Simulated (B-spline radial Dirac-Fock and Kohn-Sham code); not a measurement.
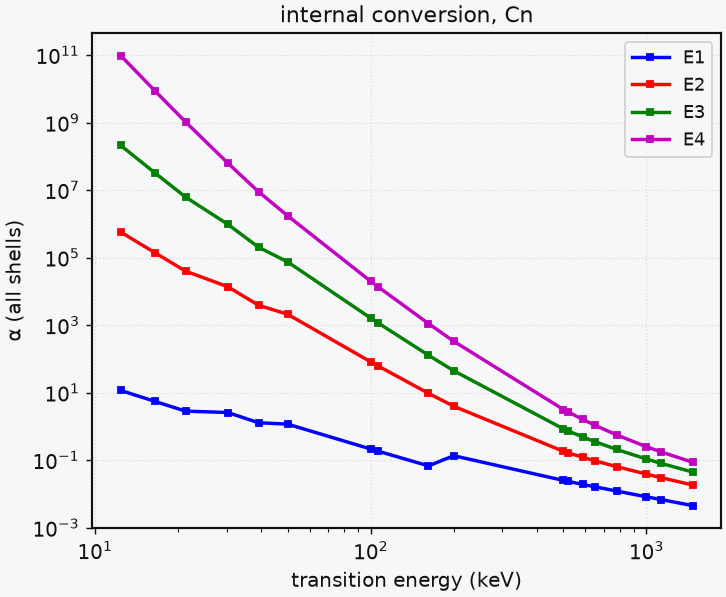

Fig. 1. Total internal conversion coefficients against transition energy, at the marked points and joined by straight lines (also across edges). The total sums all shells and leaves out internal pair formation. The figure is for copernicium (Z = 112). The calculation used a Dirac–Hartree–Slater potential of the neutral atom, no hole, surface-current nucleus (a B-spline radial code).

E1 goes from 11.6 at 12.4 keV to 0.00451 at 1470 keV; E2 goes from 571000 at 12.4 keV to 0.0184 at 1470 keV; E3 goes from 2.10 × 10⁸ at 12.4 keV to 0.0445 at 1470 keV; E4 goes from 9.67 × 10¹⁰ at 12.4 keV to 0.0869 at 1470 keV.
